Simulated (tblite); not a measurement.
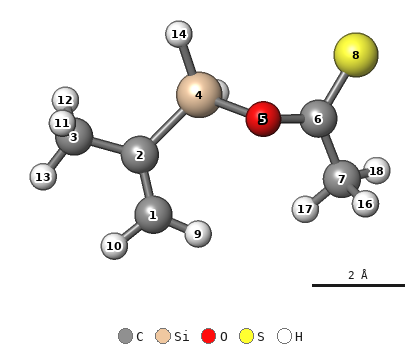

*The structure as given in the input (ball-and-stick view, seen on its broad side; atoms are numbered from 1 in the order of the input).*

**Run report: C$_{5}$H$_{10}$OSSi, geometry relaxation (part 1 of 2)**

- system: C$_{5}$H$_{10}$OSSi
- method: GFN2-xTB geometry optimisation, gas phase (tblite 0.8.0)

It belongs to a series of runs on one base structure; here: H on C replaced by CH3.

Input file:
```
{"job": {"kind": "relax", "xc": "GFN2-xTB", "basis": "xTB"}, "charge": 0, "multiplicity": 1}
C     -1.119400    -1.550100    -0.378800
C     -1.509800    -0.265800    -0.408400
C     -2.974400     0.017300    -0.430000
Si    -0.307000     1.138600    -0.395200
O      1.011700     0.664700     0.671200
C      2.281200     0.802700     0.083400
C      2.947600    -0.443700    -0.384900
S      3.021200     2.261900    -0.065900
H     -0.114200    -1.892200    -0.351700
H     -1.924800    -2.299200    -0.383200
H     -3.369400     0.230300     0.586600
H     -3.139300     0.832200    -1.150900
H     -3.548900    -0.892000    -0.761100
H     -0.899600     2.401900     0.027400
H      0.204400     1.294500    -1.758600
H      3.401600    -0.991700     0.496400
H      2.254500    -1.140300    -0.886300
H      3.775600    -0.162800    -1.051300
```

The first line tells a small driver script what to run in tblite; the rest is the geometry in Å.

Hardware: 1 CPU thread, shared host.

Run as:
```bash
OMP_NUM_THREADS=1 python <driver script> task.json out
```

Output:
```
step      E/eV     max force
  0    -675.66400    2.890
  1    -675.90221    1.815
  2    -676.00327    1.155
  3    -676.05121    0.670
  4    -676.08871    0.532
  5    -676.11311    0.502
  6    -676.13711    0.360
  7    -676.15249    0.348
  8    -676.16382    0.297
  9    -676.17322    0.248
 10    -676.18305    0.249
 11    -676.19294    0.272
 12    -676.20259    0.260
 13    -676.21145    0.207
 14    -676.21915    0.208
 15    -676.22576    0.174
 16    -676.23202    0.167
 17    -676.23831    0.202
 18    -676.24488    0.225
 19    -676.25189    0.195
 20    -676.25952    0.239
 21    -676.26884    0.244
 22    -676.28168    0.291
 23    -676.29661    0.319
 24    -676.30779    0.258
 25    -676.31594    0.224
 26    -676.32390    0.320
 27    -676.33115    0.266
 28    -676.34049    0.221
 29    -676.35222    0.193
 30    -676.35930    0.234
 31    -676.37164    0.324
 32    -676.38258    0.317
 33    -676.39113    0.239
 34    -676.39505    0.228
 35    -676.40000    0.185
 36    -676.40551    0.139
 37    -676.41135    0.191
 38    -676.41675    0.219
 39    -676.42215    0.145
 40    -676.42639    0.148
 41    -676.42952    0.145
 42    -676.43208    0.152
 43    -676.43428    0.135
 44    -676.43590    0.071
 45    -676.43704    0.089
 46    -676.43815    0.101
 47    -676.43949    0.127
 48    -676.44102    0.097
 49    -676.44223    0.079
 50    -676.44327    0.073
 51    -676.44434    0.091
 52    -676.44552    0.115
 53    -676.44677    0.089
 54    -676.44813    0.093
 55    -676.44974    0.098
 56    -676.45188    0.104
 57    -676.45463    0.110
 58    -676.45764    0.119
 59    -676.46044    0.136
 60    -676.46316    0.148
 61    -676.46628    0.172
 62    -676.47035    0.162
 63    -676.47469    0.177
 64    -676.47864    0.126
 65    -676.48121    0.139
 66    -676.48385    0.124
 67    -676.48610    0.078
 68    -676.48787    0.077
 69    -676.48895    0.083
 70    -676.49031    0.087
 71    -676.49145    0.061
 72    -676.49241    0.067
 73    -676.49311    0.060
 74    -676.49376    0.066
 75    -676.49435    0.055
 76    -676.49480    0.052
 77    -676.49506    0.035
 78    -676.49531    0.033
 79    -676.49548    0.023
 80    -676.49557    0.019
 81    -676.49562    0.019
 82    -676.49567    0.017
 83    -676.49574    0.021
 84    -676.49582    0.020
 85    -676.49588    0.014
 86    -676.49591    0.012
 87    -676.49593    0.011
 88    -676.49596    0.014
 89    -676.49600    0.014
 90    -676.49604    0.011
 91    -676.49607    0.011
 92    -676.49610    0.012
 93    -676.49612    0.014
 94    -676.49616    0.014
 95    -676.49620    0.011
 96    -676.49623    0.012
 97    -676.49625    0.012
 98    -676.49628    0.014
 99    -676.49633    0.016
100    -676.49639    0.015
101    -676.49644    0.015
102    -676.49649    0.014
103    -676.49654    0.014
104    -676.49660    0.017
105    -676.49667    0.017
106    -676.49673    0.018
107    -676.49677    0.020
108    -676.49683    0.020
109    -676.49692    0.022
110    -676.49706    0.028
111    -676.49720    0.027
112    -676.49729    0.019
113    -676.49733    0.021
114    -676.49737    0.013
115    -676.49740    0.013
116    -676.49742    0.010
117    -676.49744    0.009
```

Trajectory as extended XYZ (Å, eV, eV/Å), 27 of the 118 frames kept, from step=0 to step=117:
```
18
Properties=species:S:1:pos:R:3:forces:R:3 step=0 energy=-675.66400
C    -1.1194   -1.5501   -0.3788   -1.3740   0.4130  -0.0750
C    -1.5098   -0.2658   -0.4084    0.0870  -1.6030   0.5200
C    -2.9744    0.0173   -0.4300   -0.7350  -0.4920  -0.2230
Si   -0.3070    1.1386   -0.3952    1.2820   0.1420   0.8920
O     1.0117    0.6647    0.6712    0.8670   0.7520  -2.6520
C     2.2812    0.8027    0.0834   -1.2730   0.3950   0.9390
C     2.9476   -0.4437   -0.3849    0.4600  -0.5150   0.5870
S     3.0212    2.2619   -0.0659   -0.6450  -0.8480   0.1730
H    -0.1142   -1.8922   -0.3517    0.3740  -0.0590   0.0510
H    -1.9248   -2.2992   -0.3832    0.7020   0.0810  -0.0240
H    -3.3694    0.2303    0.5866    0.3720   0.3350  -0.7340
H    -3.1393    0.8322   -1.1509   -0.3240  -0.2050   0.5890
H    -3.5489   -0.8920   -0.7611    0.5310   0.8430   0.1100
H    -0.8996    2.4019    0.0274    0.1480  -0.0060   0.2140
H     0.2044    1.2945   -1.7586    0.1590   0.0200  -0.0040
H     3.4016   -0.9917    0.4964   -0.5330   0.5260  -0.8090
H     2.2545   -1.1403   -0.8863    0.2370   0.4120   0.2510
H     3.7756   -0.1628   -1.0513   -0.3340  -0.1920   0.1940
18
Properties=species:S:1:pos:R:3:forces:R:3 step=4 energy=-676.08871
C    -1.1394   -1.5619   -0.3782   -0.0010  -0.3640   0.0710
C    -1.5094   -0.2933   -0.3710   -0.0470   0.1350   0.0890
C    -2.9757    0.0080   -0.4355   -0.0020  -0.0450   0.0010
Si   -0.2811    1.1367   -0.3747   -0.3980   0.0420  -0.3510
O     1.0168    0.6920    0.5334    0.2140  -0.2370  -0.2330
C     2.2726    0.7962    0.0991   -0.2470   0.2430  -0.1160
C     2.9483   -0.4414   -0.3631    0.2060  -0.2450   0.0670
S     2.9924    2.2386   -0.0519    0.0760   0.2170   0.1240
H    -0.1154   -1.8888   -0.3469    0.0300  -0.0020   0.0660
H    -1.9009   -2.3287   -0.3887    0.1840  -0.1880  -0.0760
H    -3.3512    0.2617    0.5518    0.0150   0.2240   0.0550
H    -3.1650    0.8282   -1.1178   -0.0630   0.1310   0.0210
H    -3.5356   -0.8668   -0.7685    0.0510   0.0610  -0.0510
H    -0.8809    2.3962    0.0491    0.1260  -0.0060   0.2180
H     0.2127    1.2959   -1.7492   -0.0080   0.0380  -0.0180
H     3.3835   -0.9787    0.4784   -0.0210  -0.0420   0.1090
H     2.2633   -1.1153   -0.8702   -0.1680   0.0310   0.0260
H     3.7561   -0.1725   -1.0373    0.0550   0.0050  -0.0020
18
Properties=species:S:1:pos:R:3:forces:R:3 step=9 energy=-676.17322
C    -1.1402   -1.5933   -0.3610    0.0360   0.1650  -0.0290
C    -1.5233   -0.3198   -0.3538    0.0630   0.0380  -0.1170
C    -2.9819    0.0182   -0.4300    0.0670   0.0350   0.0040
Si   -0.3255    1.1374   -0.4194    0.0630  -0.0200  -0.0130
O     1.0093    0.6529    0.4214   -0.0570   0.0030  -0.0290
C     2.2691    0.8166    0.0606    0.1680  -0.1630   0.0040
C     2.9643   -0.4481   -0.3507   -0.0460   0.1400  -0.0580
S     2.9903    2.2705   -0.0140   -0.1110  -0.0970   0.0610
H    -0.1051   -1.8902   -0.3241   -0.0150   0.0360   0.0690
H    -1.8592   -2.3960   -0.4072   -0.0010  -0.0600   0.0260
H    -3.3442    0.3169    0.5520   -0.0400  -0.0640   0.0280
H    -3.1749    0.8505   -1.1030    0.1230  -0.0150  -0.0500
H    -3.5324   -0.8498   -0.7781   -0.2060  -0.0020   0.0790
H    -0.8464    2.3951    0.1154    0.0360  -0.1040   0.0480
H     0.2051    1.3134   -1.7757   -0.2080   0.0860  -0.1050
H     3.3750   -0.9854    0.5073   -0.0640   0.1220  -0.0440
H     2.2397   -1.0958   -0.8504    0.1300   0.0330   0.0630
H     3.7716   -0.1867   -1.0305    0.0600  -0.1320   0.0620
18
Properties=species:S:1:pos:R:3:forces:R:3 step=14 energy=-676.21915
C    -1.1345   -1.5940   -0.3611    0.0230  -0.0570   0.0080
C    -1.5275   -0.3250   -0.3804   -0.0770  -0.0710   0.0720
C    -2.9843    0.0264   -0.4307   -0.0670  -0.0230  -0.0410
Si   -0.3328    1.1354   -0.4589   -0.0120  -0.0480   0.0680
O     1.0046    0.6137    0.3435    0.0090  -0.0330  -0.0420
C     2.2769    0.8069    0.0399   -0.1090   0.0930  -0.0500
C     2.9838   -0.4393   -0.3560    0.0460  -0.1210   0.0580
S     2.9615    2.2747    0.0376    0.0370   0.0630   0.0270
H    -0.0976   -1.8725   -0.2841    0.0760   0.0560  -0.0370
H    -1.8183   -2.4321   -0.4055   -0.0580   0.1550   0.0610
H    -3.3425    0.3303    0.5550    0.1320   0.0400  -0.0580
H    -3.1375    0.8597   -1.1122   -0.0820  -0.0120  -0.0050
H    -3.5925   -0.8207   -0.7488    0.0690   0.0420  -0.0270
H    -0.8125    2.3568    0.1795   -0.0280  -0.0170  -0.0070
H     0.1128    1.3629   -1.8390   -0.1370   0.0720  -0.0090
H     3.3541   -0.9511    0.5275    0.0940  -0.0630   0.1430
H     2.2573   -1.0897   -0.8332    0.0380  -0.1440  -0.1450
H     3.8202   -0.2359   -1.0144    0.0460   0.0680  -0.0160
18
Properties=species:S:1:pos:R:3:forces:R:3 step=18 energy=-676.24488
C    -1.1231   -1.5974   -0.3581   -0.0220   0.0600   0.0940
C    -1.5366   -0.3365   -0.3794    0.0350   0.0620  -0.1320
C    -2.9869    0.0278   -0.4418    0.0010   0.0550   0.0420
Si   -0.3510    1.1241   -0.4751   -0.0510   0.0810  -0.0060
O     1.0028    0.5826    0.2723   -0.0110  -0.0320  -0.0640
C     2.2757    0.8042    0.0130    0.1000  -0.1520  -0.0270
C     3.0057   -0.4551   -0.3472    0.0160   0.0810  -0.0130
S     2.9435    2.2820    0.0784   -0.0130  -0.1430  -0.0460
H    -0.0781   -1.8441   -0.2684   -0.0290  -0.0440  -0.0520
H    -1.8114   -2.4260   -0.3858   -0.0310  -0.0730   0.0280
H    -3.3082    0.3535    0.5438   -0.0390   0.0680   0.1040
H    -3.1377    0.8620   -1.1206   -0.0280   0.0030  -0.0730
H    -3.6242   -0.7989   -0.7402    0.0600  -0.1160  -0.0550
H    -0.7966    2.3213    0.2203   -0.0890   0.0830   0.0360
H     0.0050    1.4160   -1.8720   -0.0730   0.0160   0.0700
H     3.3601   -0.9377    0.5674   -0.0150  -0.0060  -0.1230
H     2.2967   -1.1176   -0.8521    0.1990   0.0090   0.1040
H     3.8557   -0.2539   -0.9957   -0.0110   0.0480   0.1120
18
Properties=species:S:1:pos:R:3:forces:R:3 step=22 energy=-676.28168
C    -1.1208   -1.5904   -0.3270   -0.1120   0.0020  -0.1390
C    -1.5468   -0.3359   -0.4118    0.0030   0.0750   0.1140
C    -2.9970    0.0419   -0.4490    0.0460  -0.0530  -0.0400
Si   -0.3879    1.1396   -0.4882    0.0200   0.1520  -0.0140
O     0.9958    0.5260    0.1378   -0.0300  -0.0300  -0.1370
C     2.2799    0.7657   -0.0292   -0.2360   0.0920   0.0750
C     3.0525   -0.4672   -0.3331    0.1150  -0.1100  -0.0130
S     2.9205    2.2479    0.1180    0.0430  -0.0010  -0.0680
H    -0.0651   -1.8178   -0.2671   -0.2080  -0.0520   0.0100
H    -1.8078   -2.4273   -0.3414    0.1180   0.0330   0.0700
H    -3.2677    0.4068    0.5469   -0.1400  -0.1290  -0.2090
H    -3.1546    0.8601   -1.1521    0.0000  -0.0670   0.0530
H    -3.6345   -0.7955   -0.7401    0.0630   0.0970   0.1950
H    -0.8088    2.3010    0.2899   -0.0080  -0.0140   0.0180
H    -0.1737    1.5017   -1.8953    0.0610   0.0520   0.0640
H     3.3740   -0.9292    0.5963    0.0990  -0.0590   0.1070
H     2.4141   -1.1701   -0.8573   -0.0920  -0.1110  -0.0520
H     3.9194   -0.2510   -0.9385    0.2610   0.1230  -0.0380
18
Properties=species:S:1:pos:R:3:forces:R:3 step=27 energy=-676.33115
C    -1.1381   -1.5744   -0.3236    0.0580   0.0570   0.0920
C    -1.5603   -0.3193   -0.4153    0.0320  -0.0290  -0.0660
C    -3.0017    0.0570   -0.4660   -0.0900   0.0040   0.0910
Si   -0.4328    1.1804   -0.5133    0.0200  -0.0220  -0.0270
O     0.9822    0.4492   -0.1231    0.1680   0.0520  -0.0770
C     2.2645    0.7149   -0.0926    0.2130  -0.0970  -0.0680
C     3.1319   -0.4979   -0.3115   -0.0520   0.0860   0.0350
S     2.8812    2.1998    0.1617   -0.1410  -0.1080  -0.0480
H    -0.0888   -1.8005   -0.2548    0.0720   0.0050  -0.0140
H    -1.7845   -2.4353   -0.2705   -0.1960   0.0650  -0.0660
H    -3.2690    0.4541    0.5067   -0.1760   0.0730   0.1730
H    -3.1761    0.8495   -1.1874    0.0150  -0.0250  -0.1070
H    -3.6460   -0.7829   -0.6863   -0.1060  -0.1820  -0.0510
H    -0.8079    2.2635    0.4005    0.1220  -0.0910  -0.0470
H    -0.3849    1.6435   -1.9074    0.1220   0.0690   0.1220
H     3.4163   -0.9248    0.6568   -0.0350   0.0850  -0.1580
H     2.5608   -1.2481   -0.8676    0.1930   0.1250   0.0790
H     4.0446   -0.2224   -0.8476   -0.2180  -0.0670   0.1370
18
Properties=species:S:1:pos:R:3:forces:R:3 step=32 energy=-676.38258
C    -1.1528   -1.5561   -0.3050   -0.1010   0.0220   0.0430
C    -1.5794   -0.3020   -0.4035   -0.0870   0.0250   0.0450
C    -3.0376    0.0496   -0.4515   -0.0210  -0.0070   0.0030
Si   -0.4309    1.1847   -0.5287    0.0390  -0.0110   0.0390
O     1.0081    0.4068   -0.3287   -0.0080  -0.0100   0.0420
C     2.2778    0.6751   -0.1517   -0.2020   0.1960  -0.0390
C     3.1783   -0.5069   -0.2881    0.0680   0.0360   0.0240
S     2.8301    2.1725    0.1626   -0.0300   0.0050   0.0240
H    -0.1019   -1.7962   -0.2563   -0.1100   0.0060  -0.0180
H    -1.8372   -2.3913   -0.2500    0.0290   0.0180  -0.0200
H    -3.3550    0.4864    0.4995    0.0980  -0.0410  -0.1070
H    -3.1956    0.8040   -1.2230   -0.0990  -0.1110   0.0480
H    -3.6676   -0.8193   -0.6493    0.1040   0.0820  -0.0130
H    -0.7573    2.2204    0.4602    0.1880  -0.1340  -0.0300
H    -0.4268    1.7696   -1.8724    0.0580   0.0010   0.0240
H     3.4490   -0.9111    0.6841   -0.1020  -0.0010   0.1430
H     2.6943   -1.2790   -0.8725   -0.0920  -0.1480  -0.0580
H     4.0957   -0.2011   -0.7668    0.2690   0.0720  -0.1510
18
Properties=species:S:1:pos:R:3:forces:R:3 step=36 energy=-676.40551
C    -1.1695   -1.5498   -0.2910   -0.0320  -0.0020  -0.0350
C    -1.5944   -0.2961   -0.3911    0.0100   0.0150  -0.0340
C    -3.0514    0.0453   -0.4447   -0.0050   0.0580  -0.0690
Si   -0.4272    1.1764   -0.5428    0.0730  -0.0430  -0.0140
O     1.0169    0.3864   -0.4132    0.0530   0.0440   0.0740
C     2.2731    0.6787   -0.1828    0.0370  -0.0810  -0.0520
C     3.2017   -0.4996   -0.2840   -0.0420   0.0090  -0.0810
S     2.7972    2.1759    0.1768   -0.0820  -0.0310  -0.0040
H    -0.1200   -1.7895   -0.2496   -0.0430  -0.0110  -0.0010
H    -1.8494   -2.3867   -0.2544   -0.0350  -0.0250   0.0440
H    -3.3758    0.5013    0.4889    0.0630  -0.0070   0.0440
H    -3.2141    0.7769   -1.2298   -0.0910   0.0580  -0.0810
H    -3.6775   -0.8220   -0.6378    0.0490  -0.0750   0.0280
H    -0.6890    2.1747    0.4908    0.1270  -0.0150   0.0530
H    -0.4293    1.8181   -1.8634    0.0000  -0.0670   0.0620
H     3.4337   -0.8920    0.7094   -0.0660   0.1020  -0.0670
H     2.7275   -1.2897   -0.8689    0.0560   0.0590   0.0630
H     4.1388   -0.2022   -0.7536   -0.0700   0.0120   0.0690
18
Properties=species:S:1:pos:R:3:forces:R:3 step=40 energy=-676.42639
C    -1.2032   -1.5378   -0.2834    0.0130  -0.0390  -0.0600
C    -1.6122   -0.2798   -0.3951    0.0340  -0.0290  -0.1410
C    -3.0719    0.0517   -0.4547    0.0330  -0.0280  -0.0050
Si   -0.4086    1.1625   -0.5466    0.0280   0.0360   0.0160
O     1.0327    0.3560   -0.4850   -0.0420  -0.0780  -0.0160
C     2.2783    0.6675   -0.2295   -0.0800   0.0520   0.0170
C     3.2282   -0.4882   -0.2928   -0.0460   0.0060   0.0460
S     2.7424    2.1698    0.1842    0.0190   0.0210  -0.0390
H    -0.1575   -1.7866   -0.2495    0.0340  -0.0330   0.0340
H    -1.8863   -2.3726   -0.2393   -0.0470   0.0160   0.0390
H    -3.3825    0.5125    0.4836   -0.0110   0.0300  -0.0920
H    -3.2687    0.7533   -1.2639   -0.0050   0.0020   0.0800
H    -3.6648   -0.8483   -0.6153   -0.0140   0.0640   0.0410
H    -0.5775    2.1214    0.5397    0.0620   0.0080   0.0660
H    -0.4354    1.8614   -1.8354   -0.0140  -0.0760   0.0290
H     3.4036   -0.8429    0.7228    0.0720   0.0060   0.0370
H     2.7923   -1.3060   -0.8615    0.0090   0.0190  -0.0820
H     4.1822   -0.1877   -0.7194   -0.0440   0.0210   0.0280
18
Properties=species:S:1:pos:R:3:forces:R:3 step=45 energy=-676.43704
C    -1.2099   -1.5425   -0.2940    0.0030   0.0030   0.0200
C    -1.6105   -0.2830   -0.4260   -0.0160   0.0040   0.0580
C    -3.0694    0.0533   -0.4643   -0.0230   0.0100  -0.0100
Si   -0.4030    1.1590   -0.5393    0.0050  -0.0110  -0.0310
O     1.0301    0.3333   -0.5140    0.0170   0.0450   0.0230
C     2.2668    0.6659   -0.2426   -0.0050  -0.0400   0.0430
C     3.2285   -0.4813   -0.2869    0.0230  -0.0040   0.0030
S     2.7199    2.1710    0.1776   -0.0530  -0.0230  -0.0680
H    -0.1652   -1.7962   -0.2411   -0.0110  -0.0420  -0.0160
H    -1.9051   -2.3664   -0.2240    0.0020   0.0150  -0.0170
H    -3.3741    0.5288    0.4670    0.0570   0.0130   0.0220
H    -3.2906    0.7531   -1.2664    0.0430  -0.0060  -0.0460
H    -3.6665   -0.8456   -0.5995   -0.0460   0.0130  -0.0080
H    -0.5164    2.0979    0.5745    0.0160  -0.0410   0.0040
H    -0.4480    1.8589   -1.8243   -0.0070   0.0010   0.0160
H     3.4040   -0.8240    0.7343   -0.0030  -0.0330  -0.0330
H     2.8154   -1.3020   -0.8719    0.0050   0.0380   0.0380
H     4.1852   -0.1736   -0.7003   -0.0070   0.0590   0.0030
18
Properties=species:S:1:pos:R:3:forces:R:3 step=50 energy=-676.44327
C    -1.2169   -1.5435   -0.2921   -0.0330  -0.0260   0.0080
C    -1.6147   -0.2840   -0.4281    0.0220  -0.0190  -0.0040
C    -3.0736    0.0559   -0.4705    0.0420   0.0240   0.0170
Si   -0.3999    1.1517   -0.5401    0.0090  -0.0290   0.0520
O     1.0283    0.3166   -0.5310   -0.0040  -0.0680   0.0260
C     2.2580    0.6554   -0.2423    0.0100   0.0430  -0.0460
C     3.2388   -0.4742   -0.2790   -0.0180   0.0370   0.0100
S     2.6881    2.1742    0.1475    0.0000   0.0390  -0.0040
H    -0.1765   -1.8176   -0.2424   -0.0340   0.0230  -0.0050
H    -1.9254   -2.3538   -0.2202   -0.0140  -0.0700  -0.0130
H    -3.3554    0.5474    0.4595   -0.0260   0.0360  -0.0080
H    -3.2889    0.7441   -1.2846    0.0280   0.0040  -0.0050
H    -3.6859   -0.8367   -0.5893    0.0240   0.0300   0.0120
H    -0.4657    2.0619    0.6017   -0.0340  -0.0230  -0.0230
H    -0.4588    1.8676   -1.8124   -0.0010   0.0290  -0.0110
H     3.4099   -0.8276    0.7385    0.0150  -0.0060  -0.0070
H     2.8402   -1.2931   -0.8724    0.0170  -0.0300  -0.0200
H     4.1898   -0.1380   -0.6839   -0.0030   0.0040   0.0200
18
Properties=species:S:1:pos:R:3:forces:R:3 step=54 energy=-676.44813
C    -1.2330   -1.5572   -0.2898    0.0060  -0.0200  -0.0270
C    -1.6137   -0.2924   -0.4262   -0.0360  -0.0310  -0.0030
C    -3.0662    0.0675   -0.4718   -0.0220   0.0110   0.0010
Si   -0.3936    1.1385   -0.5351   -0.0390  -0.0440   0.0020
O     1.0263    0.2899   -0.5256    0.0150   0.0510   0.0170
C     2.2513    0.6575   -0.2494    0.0060  -0.0570   0.0350
C     3.2414   -0.4628   -0.2742    0.0590  -0.0240  -0.0270
S     2.6638    2.1881    0.1158   -0.0340  -0.0280  -0.0370
H    -0.1938   -1.8327   -0.2457    0.0110  -0.0190   0.0120
H    -1.9412   -2.3700   -0.2233   -0.0130   0.0170  -0.0070
H    -3.3439    0.5741    0.4511   -0.0140   0.0570  -0.0200
H    -3.2729    0.7431   -1.2989    0.0310   0.0230   0.0190
H    -3.6910   -0.8170   -0.5784    0.0100  -0.0050   0.0120
H    -0.4462    2.0341    0.6167   -0.0470   0.0040  -0.0040
H    -0.4633    1.8732   -1.8007    0.0210  -0.0200   0.0550
H     3.4194   -0.8350    0.7355   -0.0470   0.0750   0.0280
H     2.8593   -1.2869   -0.8745    0.0320   0.0390  -0.0300
H     4.1885   -0.1058   -0.6666    0.0610  -0.0270  -0.0250
```

The GFN2-xTB geometry optimisation behind this (18 atoms in its input) took 1 s on one thread of Arm Neoverse V1, with a peak memory of 0.24 GiB. The machine was shared with other jobs, which can slow a run.
